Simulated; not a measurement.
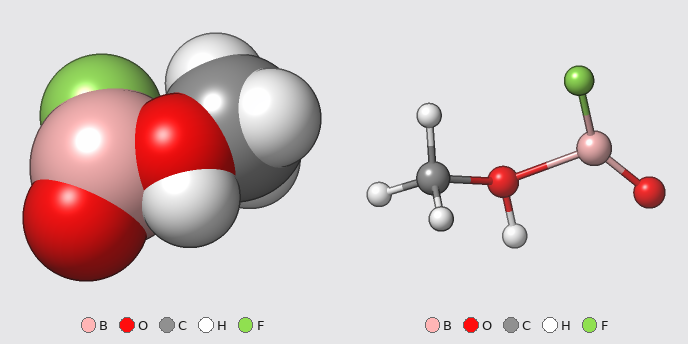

Both panels show the same species.

What does the picture show?

It has 9 atoms: 1 carbon, 4 hydrogen, 1 boron, 1 fluorine and 2 oxygen (CH4BFO2). The point group is C1. Coordination, clear cases only: 1 B trigonal planar; 1 C tetrahedral.

The parts below concern this one geometry. Atoms keep their numbers from picture to picture. The computed structure is the end point of a PBE0-D4/def2-TZVP optimisation.

### Vibrations

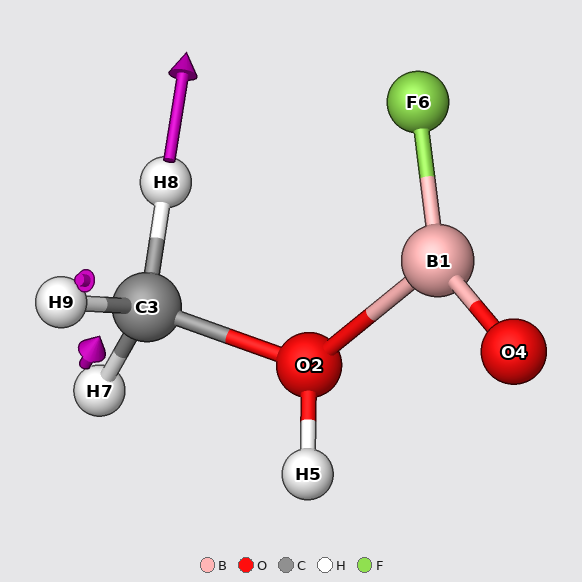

The arrows show one normal mode. Harmonic vibrations computed with RKS PBE0-D4/def2-TZVP at a stationary point of the same level.

Question: Describe the motion.

Answer: Mostly C–H stretching.

Question: At what wavenumber does it lie?

Answer: 3204 cm⁻¹; it is mode 20 of 21 counted from the lowest.

### Electronic properties

Method: RKS PBE0-D4/def2-TZVPP.

Predict the main results.

- HOMO energy (Kohn–Sham orbital): −7.65 eV
- LUMO energy (Kohn–Sham orbital): −0.10 eV
- HOMO–LUMO gap: 7.56 eV
- dispersion correction: −10.6 kJ/mol

### Dipole moment

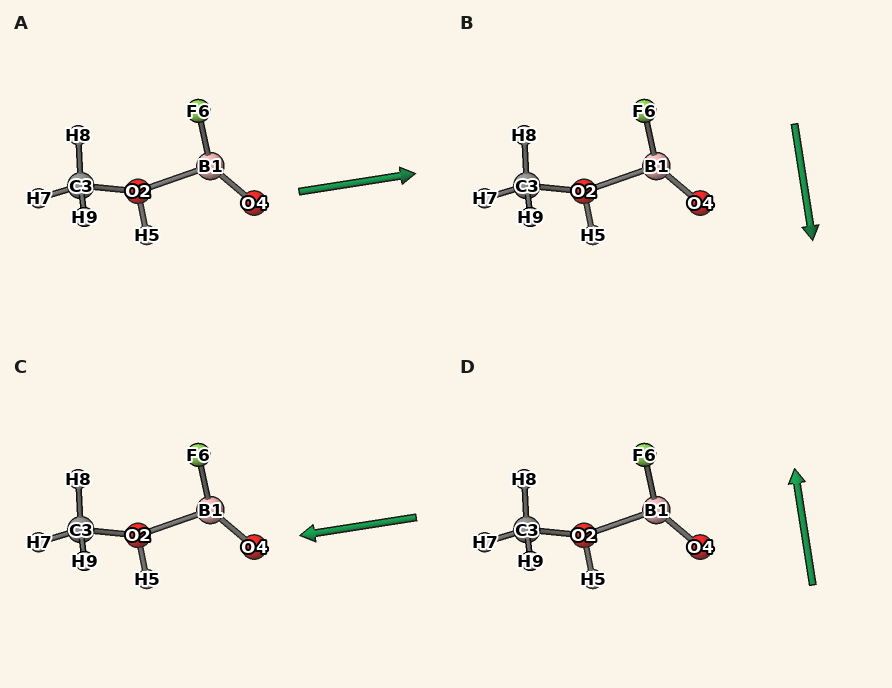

The same molecule four times, each with an arrow. Method: RKS PBE0-D4/def2-TZVP.

Question: Which arrow points along the dipole moment, from the negative to the positive end?

Answer: C. The dipole moment is 6.65 D; it points from the side of O4 to the side of H7 (the outermost atoms at the two ends).

Wall times with 9 atoms in the input: PBE0-D4/def2-TZVPP, 6 s; PBE0-D4/def2-TZVP, 75 s; PBE0-D4/def2-TZVP vibrational analysis, 2.7 min. They ran on 4 threads of Intel Xeon at 2.5 GHz. Launch command: `dft run in.yaml --threads 4 --pin off --events-out ev --progress --plain --max-ram 9574MiB`. This isn't a like-for-like benchmark. The hosts were shared with other jobs. The program was a development build.
